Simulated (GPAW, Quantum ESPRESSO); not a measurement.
## Ti K ELNES/XANES of TiNi (Pm-3m) from DFT

Do two independent programs agree on the Ti K edge of TiNi (Pm-3m)? The same cell and functional are run with XSpectra and with GPAW.

Method: core-hole supercells, plane-wave PAW LDA (first program; GPAW 26.7.0 follows as the second), in Quantum ESPRESSO 7.5.

## Step 1: Starting point

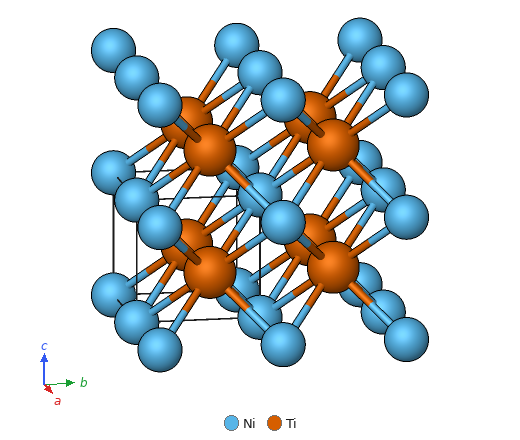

The cell as given, slightly off an axis (nickel blue, titanium orange). 2×2×2 cells are drawn. Some periodic images of atoms are drawn too.

Structure file:

```cif
data_structure
_symmetry_space_group_name_H-M 'Pm-3m'
_symmetry_Int_Tables_number 221
_cell_length_a 3.0150
_cell_length_b 3.0150
_cell_length_c 3.0150
_cell_angle_alpha 90.000
_cell_angle_beta 90.000
_cell_angle_gamma 90.000
_cell_volume 27.41
loop_
_atom_site_label
_atom_site_type_symbol
_atom_site_symmetry_multiplicity
_atom_site_Wyckoff_symbol
_atom_site_fract_x
_atom_site_fract_y
_atom_site_fract_z
_atom_site_occupancy
Ni1 Ni 1 a 0.00000 0.00000 0.00000 1
Ti1 Ti 1 b 0.50000 0.50000 0.50000 1
```

## Step 2: Ground state of the crystal (Quantum ESPRESSO)

The ground state comes first: it tells whether the system has a gap, which decides how the excited electron is treated.

The PAW data sets are made with ld1.x, with reconstruction data.

Contents of scf.in:

```
&control
   calculation='scf', prefix='x', pseudo_dir='../pp', outdir='tmp', tprnfor=.true.
/
&system
   ibrav=0, nat=2, ntyp=2, nbnd=12
   ecutwfc=42, ecutrho=310
   occupations='smearing', smearing='mv', degauss=0.015
   nspin=2
   starting_magnetization(1)=0.20
/
&electrons
   conv_thr=2.0e-08, electron_maxstep=120
   mixing_beta=0.3, mixing_mode='local-TF'
/
ATOMIC_SPECIES
Ni 1.0 Ni.lda-n-kjpaw.UPF
Ti3 1.0 Ti.lda-nx-kjpaw.UPF
CELL_PARAMETERS angstrom
  3.01500000 0.00000000 0.00000000
  0.00000000 3.01500000 0.00000000
  0.00000000 0.00000000 3.01500000
ATOMIC_POSITIONS crystal
Ni   0.00000000 0.00000000 0.00000000
Ti3  0.50000000 0.50000000 0.50000000
K_POINTS automatic
9 9 9 0 0 0
```

The run is started by

```
> OMP_NUM_THREADS=1 mpirun --oversubscribe --bind-to none -np 4 pw.x -nk 4 -in scf.in > scf.out
```

Output:

```text
     [... banner and references ...]
using ibrav=0 with symmetry is DISCOURAGED, use correct ibrav instead

     G-vector sticks info
     --------------------

     Using Slab Decomposition

     bravais-lattice index     =            0
     lattice parameter (alat)  =       5.6975  a.u.
     unit-cell volume          =     184.9518 (a.u.)^3
     number of atoms/cell      =            2
     number of atomic types    =            2
     number of electrons       =        14.00
     number of Kohn-Sham states=           12
     kinetic-energy cutoff     =      42.0000  Ry
     charge density cutoff     =     310.0000  Ry
     scf convergence threshold =      2.0E-08
     mixing beta               =       0.3000
     number of iterations used =            8  local-TF  mixing
     Exchange-correlation= SLA  PZ   NOGX NOGC
                           (   1   1   0   0   0   0   0)

     celldm(1)=   5.697524  celldm(2)=   0.000000  celldm(3)=   0.000000
     celldm(4)=   0.000000  celldm(5)=   0.000000  celldm(6)=   0.000000

     crystal axes: (cart. coord. in units of alat)
               a(1) = (   1.000000   0.000000   0.000000 )
               a(2) = (   0.000000   1.000000   0.000000 )
               a(3) = (   0.000000   0.000000   1.000000 )

     reciprocal axes: (cart. coord. in units 2 pi/alat)
               b(1) = (  1.000000  0.000000  0.000000 )
               b(2) = (  0.000000  1.000000  0.000000 )
               b(3) = (  0.000000  0.000000  1.000000 )

     PseudoPot. #1 for Ni:     Pseudo is Projector augmented-wave + core cor, Zval = 10.0

     PseudoPot. #2 for Ti:     Pseudo is Projector augmented-wave + core cor, Zval =  4.0

     atomic species   valence    mass     pseudopotential
     Ni               10.00     1.00000     Ni( 1.00)
     Ti3               4.00     1.00000     Ti( 1.00)

     Starting magnetic structure
     atomic species   magnetization
     Ni              0.200
     Ti3             0.000

     48 Sym. Ops., with inversion, found

   Cartesian axes

     site n.     atom                  positions (alat units)
         1        Ni     tau(   1) = (   0.0000000   0.0000000   0.0000000  )
         2        Ti3    tau(   2) = (   0.5000000   0.5000000   0.5000000  )

     number of k points=    35  Marzari-Vanderbilt smearing, width (Ry)=  0.0150
                       cart. coord. in units 2pi/alat
        k(    1) = (   0.0000000   0.0000000   0.0000000), wk =   0.0013717
        k(    2) = (   0.0000000   0.0000000   0.1111111), wk =   0.0082305
        k(    3) = (   0.0000000   0.0000000   0.2222222), wk =   0.0082305
        k(    4) = (   0.0000000   0.0000000   0.3333333), wk =   0.0082305
        k(    5) = (   0.0000000   0.0000000   0.4444444), wk =   0.0082305
[...]
k(   33) = (   0.3333333   0.3333333   0.4444444), wk =   0.0329218
        k(   34) = (   0.3333333   0.4444444   0.4444444), wk =   0.0329218
        k(   35) = (   0.4444444   0.4444444   0.4444444), wk =   0.0109739

     Dense  grid:    17071 G-vectors     FFT dimensions: (  32,  32,  32)

     Smooth grid:     6859 G-vectors     FFT dimensions: (  24,  24,  24)

     Generating pointlists ...
     new r_m :   0.3572 (alat units)  2.0354 (a.u.) for type    1
     new r_m :   0.3572 (alat units)  2.0354 (a.u.) for type    2

     Initial potential from superposition of free atoms

     starting charge      13.9986, renormalised to      14.0000
     Starting wfcs are   18 randomized atomic wfcs
     Checking if some PAW data can be deallocated...

     per-process dynamical memory:    33.4 Mb

     Self-consistent Calculation

     iteration #  1     ecut=    42.00 Ry     beta= 0.30
     Davidson diagonalization with overlap
     ethr =  1.00E-02,  avg # of iterations =  2.1

     total energy              =    -264.64189430 Ry
[...]
total energy              =    -264.73464427 Ry
     estimated scf accuracy    <       0.07192528 Ry

     total magnetization       =     0.27 Bohr mag/cell
     absolute magnetization    =     0.28 Bohr mag/cell

     iteration #  5     ecut=    42.00 Ry     beta= 0.30
     Davidson diagonalization with overlap
     ethr =  3.20E-04,  avg # of iterations =  1.0

     total energy              =    -264.73301574 Ry
     estimated scf accuracy    <       0.05506157 Ry

     total magnetization       =     0.27 Bohr mag/cell
     absolute magnetization    =     0.28 Bohr mag/cell

[...]
total energy              =    -264.73066620 Ry
[...]
iteration # 14     ecut=    42.00 Ry     beta= 0.30
     Davidson diagonalization with overlap
     ethr =  1.77E-08,  avg # of iterations =  1.8

     total energy              =    -264.73066705 Ry
     estimated scf accuracy    <       0.00000058 Ry

     total magnetization       =     0.00 Bohr mag/cell
     absolute magnetization    =     0.00 Bohr mag/cell

     iteration # 15     ecut=    42.00 Ry     beta= 0.30
     Davidson diagonalization with overlap
     ethr =  4.17E-09,  avg # of iterations =  2.5

     total energy              =    -264.73066715 Ry
     estimated scf accuracy    <       0.00000007 Ry

     total magnetization       =     0.00 Bohr mag/cell
     absolute magnetization    =     0.00 Bohr mag/cell

     iteration # 16     ecut=    42.00 Ry     beta= 0.30
     Davidson diagonalization with overlap
     ethr =  5.34E-10,  avg # of iterations =  4.3

     Magnetic moment per site  (integrated on atomic sphere of radius R)
     atom   1 (R=0.357)  charge=  9.0094  magn=  0.0002
     atom   2 (R=0.357)  charge=  2.1633  magn=  0.0003

     End of self-consistent calculation

 ------ SPIN UP ------------

          k = 0.0000 0.0000 0.0000 (   847 PWs)   bands (ev):

     2.7482   6.7059   6.7059   8.5423   8.5423   8.5423  10.9264  10.9264
    13.0158  13.0158  13.0158  18.9961

          k = 0.0000 0.0000 0.1111 (   843 PWs)   bands (ev):

     2.9812   6.7982   6.8013   8.5267   8.5267   8.5758  10.8294  10.9611
    12.7179  12.7179  12.9774  17.8999

          k = 0.0000 0.0000 0.2222 (   844 PWs)   bands (ev):

     3.6544   7.0117   7.0691   8.4920   8.4920   8.6632  10.5557  10.9632
    12.0872  12.0872  12.8771  15.9897

          k = 0.0000 0.0000 0.3333 (   852 PWs)   bands (ev):

     4.6809   7.1586   7.4445   8.4604   8.4604   8.7675  10.1703  10.6107
    11.4959  11.4959  12.7574  14.6361

          k = 0.0000 0.0000 0.4444 (   848 PWs)   bands (ev):

     5.8428   6.9206   7.7677   8.4455   8.4455   8.8396   9.8388   9.9802
    11.1528  11.1529  12.6755  14.1994

[...]
------ SPIN DOWN ----------

[...]
k = 0.3333 0.3333 0.4444 (   856 PWs)   bands (ev):

     7.3891   7.4422   7.7581   7.9468   7.9988   8.6706   9.6760  10.0473
    12.4137  12.9265  14.7612  16.1783

          k = 0.3333 0.4444 0.4444 (   865 PWs)   bands (ev):

     7.4595   7.5204   7.7099   7.7747   8.6260   8.6416   9.4808   9.7129
    12.7009  13.3220  15.7048  16.6062

          k = 0.4444 0.4444 0.4444 (   870 PWs)   bands (ev):

     7.6231   7.7155   7.7155   8.3062   8.3495   8.3495   9.3967   9.3967
    13.3521  13.3521  16.5675  17.1309

     the Fermi energy is    10.5136 ev

!    total energy              =    -264.73066720 Ry
     total all-electron energy =     -4740.759725 Ry
     estimated scf accuracy    <       0.00000001 Ry
     smearing contrib. (-TS)   =      -0.00168293 Ry
     internal energy E=F+TS    =    -264.72898426 Ry

     The total energy is F=E-TS. E is the sum of the following terms:
     one-electron contribution =     -21.72059266 Ry
     hartree contribution      =      28.44358996 Ry
     xc contribution           =     -61.04320300 Ry
     ewald contribution        =     -69.02671527 Ry
     one-center paw contrib.   =    -141.38206330 Ry

     total magnetization       =     0.00 Bohr mag/cell
     absolute magnetization    =     0.00 Bohr mag/cell

     convergence has been achieved in  16 iterations

     Forces acting on atoms (cartesian axes, Ry/au):

     atom    1 type  1   force =     0.00000000    0.00000000    0.00000000
     atom    2 type  2   force =     0.00000000    0.00000000    0.00000000

     Total force =     0.000000     Total SCF correction =     0.000000

     XML data file, charge density, pseudopotentials, collected wavefunctions

=------------------------------------------------------------------------------=
   JOB DONE.
=------------------------------------------------------------------------------=
```

Wall time 5.5 s (4 MPI ranks of Arm Neoverse V2, shared host); peak memory 0.07 GiB.

Absorbing atoms carry a label of their own (element plus a letter or digit), as the spectrum program needs them as separate species.

The mesh shows no gap, so the system is treated as a metal and the core electron is put at the Fermi level (neutral cell).

## Step 3: Spectrum without a core hole, Ti atom 2 (Quantum ESPRESSO)

This cheap baseline ignores the attraction of the hole: it shows the absorber's empty states as they are in the ground state.

The absorber has 8 Ni at 2.61 Å and 6 Ti at 3.02 Å (cube and octahedron, as in bcc, site symmetry m-3m).

Contents of xspectra.in:

```
&input_xspectra
   calculation='xanes_dipole', edge='K'
   prefix='x', outdir='tmp', xiabs=2, xe0=10.5136
   xonly_plot=.false., x_save_file='xanes.sav'
   xniter=3000, xcheck_conv=20, xerror=0.005
   xcoordcrys=.false., xepsilon(1)=1, xepsilon(2)=0, xepsilon(3)=0
/
&plot
   xnepoint=352, xemin=-10, xemax=45, terminator=.true., cut_occ_states=.true.
   xgamma=0.47
/
&pseudos
   filecore='../Ti.wfc'
/
&cut_occ
   cut_desmooth=0.1, cut_stepl=0.05, cut_stepu=0.05, cut_ierror=1e-5
/
8 8 8 0 0 0
```

The run is started by

```
> OMP_NUM_THREADS=1 mpirun --oversubscribe --bind-to none -np 4 xspectra.x -nk 4 -in xspectra.in > xspectra.out
```

Output:

```text
     [... banner and references ...]
Reading input_file

     calculation: xanes_dipole

     xepsilon  [cartesian coordinates]:   1.000000   0.000000   0.000000

     xonly_plot: FALSE
        => complete calculation: Lanczos + spectrum plot

     filecore (core-wavefunction file): ../Ti.wfc

     main plot parameters:
        cut_occ_states: TRUE
        gamma_mode:  constant
        -> using xgamma [eV]:  0.47
        xemin [eV]: -10.00
        xemax [eV]:  45.00
        xnepoint:  352
        xe0 [eV]:  10.513600 (energy zero read in input file)

[...]
Results of STEP 1 successfully written in x_save_file
     x_save_file name:
     ->  xanes.sav
     x_save_file version:  2

     ... End STEP 1 ...

     ... Begin STEP 2 ...

     The spectrum is calculated using the following parameters:
        xe0 [eV]:   10.5136
        the occupied states are elimintate from the spectrum
        xemin [eV]: -10.00
        xemax [eV]:  45.00
        xnepoint:  352
        constant broadening parameter [eV]:    0.470
        Core level energy [eV]:  -4966.
         (from electron binding energy of neutral atoms in X-ray data booklet)

     Cross-section successfully written in xanes.dat

     ... End STEP 2 ...

                                END JOB XSpectra
```

Run time: 14 s. Hardware: 4 MPI ranks; peak memory 0.11 GiB; 56 s of CPU time.

The Ti K spectrum, Ti atom 2, no core hole (energy from the energy zero of the input (xe0, at the border of filled and empty states); intensity scaled to a mean of 1 over the first 20 eV; the points at xe0, where the cut of filled states can leave a spike, are interpolated):

```
E (eV)  intensity
  -2.0       0.05
  -0.5       0.16
   1.0       0.46
   2.5       0.37
   4.0       0.58
   5.5       0.72
   7.0       0.54
   8.5       0.84
  10.0       0.85
  11.5       1.02
  13.0       1.11
  14.5       1.31
  16.0       1.61
  17.5       1.59
  19.0       2.19
  20.5       1.44
  22.0       1.17
  23.5       1.27
  25.0       1.23
  26.5       1.42
  28.0       1.09
  29.5       1.18
  31.0       1.15
```

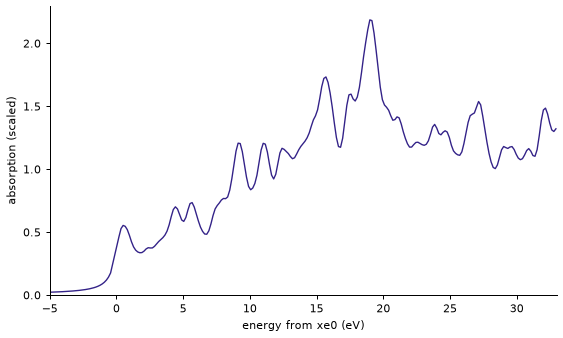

The Ti K edge, Ti atom 2, no core hole: main maxima at 15.7, 17.6 and 19.0 eV.

Main maxima below 30 eV (height): 0.5 eV (0.55), 4.4 eV (0.70), 5.7 eV (0.73), 9.1 eV (1.21), 15.7 eV (1.73), 17.6 eV (1.60), 19.0 eV (2.19), 23.8 eV (1.36) and 27.1 eV (1.54). A K edge sees empty p states. The weak features of the first eV are p character mixed into the empty d bands; the main 4p edge lies above them.

## Step 4: Another broadening

The final state's lifetime shortens with energy, so measured features broaden above the edge; the saved Lanczos coefficients are redrawn with a width that grows.

Contents of xspectra_plot.in:

```
&input_xspectra
   calculation='xanes_dipole', edge='K'
   prefix='x', outdir='tmp', xiabs=2, xe0=10.5136
   xonly_plot=.true., x_save_file='xanes.sav'
   xniter=3000, xcheck_conv=20, xerror=0.005
   xcoordcrys=.false., xepsilon(1)=1, xepsilon(2)=0, xepsilon(3)=0
/
&plot
   xnepoint=352, xemin=-10, xemax=45, terminator=.true., cut_occ_states=.true.
   gamma_mode='variable', gamma_energy(1)=4, gamma_energy(2)=25, gamma_value(1)=0.47, gamma_value(2)=4
/
&pseudos
   filecore='../Ti.wfc'
/
&cut_occ
   cut_desmooth=0.1, cut_stepl=0.05, cut_stepu=0.05, cut_ierror=1e-5
/
8 8 8 0 0 0
```

The run is started by

```
> OMP_NUM_THREADS=1 xspectra.x -in xspectra_plot.in > xspectra_plot.out
```

Output:

```text
     [... banner and references ...]
Reading input_file
     -------------------------------------------------------------------------

     calculation: xanes_dipole

     xonly_plot: TRUE
        => only the spectrum plot

     main plot parameters:
        cut_occ_states: TRUE
        gamma_mode:  variable
        -> first, constant up to point ( 4.00, 0.47) [eV]
        -> then, linear up to point (25.00, 4.00) [eV]
        -> finally, constant up to xemax
        xemin [eV]: -10.00
        xemax [eV]:  45.00
        xnepoint:  352
[...]
xemin [eV]: -10.00
        xemax [eV]:  45.00
        xnepoint:  352
        energy-dependent broadening parameter:
         -> first, constant up to point ( 4.00, 0.47) [eV]
         -> then, linear up to point (25.00, 4.00) [eV]
         -> finally, constant up to xemax
        Core level energy [eV]:  -4966.
         (from electron binding energy of neutral atoms in X-ray data booklet)

     Cross-section successfully written in xanes.dat

     -------------------------------------------------------------------------
                                END JOB XSpectra
     -------------------------------------------------------------------------
[key lines of the parts left out:]
Fermi level [eV]:  10.8743
```

It took 6 s on 1 MPI rank; peak memory 0.1 GiB.

With a Lorentzian half width 0.47 eV up to 4 eV, rising linearly to 4 eV at 25 eV, the maxima are 0.5 eV (0.61), 4.4 eV (0.74), 5.5 eV (0.73) and 18.5 eV (1.51).

## Step 5: Supercell without a hole, the energy reference (Quantum ESPRESSO)

The photon energy needs a difference of total energies, so the cell and mesh of the coming hole run are first run without a hole.

Contents of scf.in:

```
&control
   calculation='scf', prefix='x', pseudo_dir='../pp', outdir='tmp', tprnfor=.true.
/
&system
   ibrav=0, nat=16, ntyp=2, nbnd=77
   ecutwfc=42, ecutrho=310
   occupations='smearing', smearing='mv', degauss=0.015
   nspin=2
   starting_magnetization(1)=0.20
/
&electrons
   conv_thr=1.6e-07, electron_maxstep=120
   mixing_beta=0.3, mixing_mode='local-TF'
/
ATOMIC_SPECIES
Ni 1.0 Ni.lda-n-kjpaw.UPF
Ti 1.0 Ti.lda-nx-kjpaw.UPF
CELL_PARAMETERS angstrom
  6.03000000 0.00000000 0.00000000
  0.00000000 6.03000000 0.00000000
  0.00000000 0.00000000 6.03000000
ATOMIC_POSITIONS crystal
Ni   0.00000000 0.00000000 0.00000000
Ni   0.00000000 0.00000000 0.50000000
Ni   0.00000000 0.50000000 0.00000000
Ni   0.50000000 0.00000000 0.00000000
Ni   0.00000000 0.50000000 0.50000000
Ni   0.50000000 0.00000000 0.50000000
Ni   0.50000000 0.50000000 0.00000000
Ni   0.50000000 0.50000000 0.50000000
Ti   0.25000000 0.25000000 0.25000000
Ti   0.25000000 0.25000000 0.75000000
Ti   0.25000000 0.75000000 0.25000000
Ti   0.75000000 0.25000000 0.25000000
Ti   0.25000000 0.75000000 0.75000000
Ti   0.75000000 0.25000000 0.75000000
Ti   0.75000000 0.75000000 0.25000000
Ti   0.75000000 0.75000000 0.75000000
K_POINTS automatic
4 4 4 0 0 0
```

The run is started by

```
> OMP_NUM_THREADS=1 mpirun --oversubscribe --bind-to none -np 4 pw.x -nk 4 -in scf.in > scf.out
```

Output:

```text
     [... banner and references ...]
[banner, memory and clock lines left out]
Found identity + (  0.0000  0.0000 -0.5000) symmetry
     This is a supercell, fractional translations are disabled
     using ibrav=0 with symmetry is DISCOURAGED, use correct ibrav instead

     G-vector sticks info

     bravais-lattice index     =            0
     lattice parameter (alat)  =      11.3950  a.u.
[...]
atom    3 type  1   force =     0.00000000    0.00000000    0.00000000
[...]
atom   15 type  2   force =     0.00000433    0.00000433   -0.00000433
     atom   16 type  2   force =     0.00000433    0.00000433    0.00000433

     Total force =     0.000021     Total SCF correction =     0.000114
     SCF correction compared to forces is large: reduce conv_thr to get better values

     XML data file, charge density, pseudopotentials, collected wavefunctions
[key lines of the parts left out:]
!    total energy              =   -2117.84364258 Ry
total magnetization       =     0.00 Bohr mag/cell
the Fermi energy is    10.4258 ev
convergence has been achieved in  22 iterations
```

Elapsed: 2.4 min, on 4 MPI ranks; peak memory 0.33 GiB.

Reference energy: -516010.553 eV with the cores included.

(Continued in part 2 of 4.)

[Banner, clock and machine lines of the logs are left out without a mark of their own.]

[Logs are printed without paths, hosts, clocks, repeated set-up lines and the standing remarks that a program may print on its own settings, such as how far it seeks lower states.]

[Hosts, paths, dates, database ids (printed as entryN), source tags and the programs' standing remarks are cut or masked in the printed files.]

[Lists of maxima count a maximum above −3 eV only where it reaches 4 % of the highest in the window and stands out from its surroundings by 2 % of it (1.5 % where it reaches 55 %); shoulders and weaker maxima are passed over, and of the rest the first, up to two pre-edge ones and the few strongest are named.]
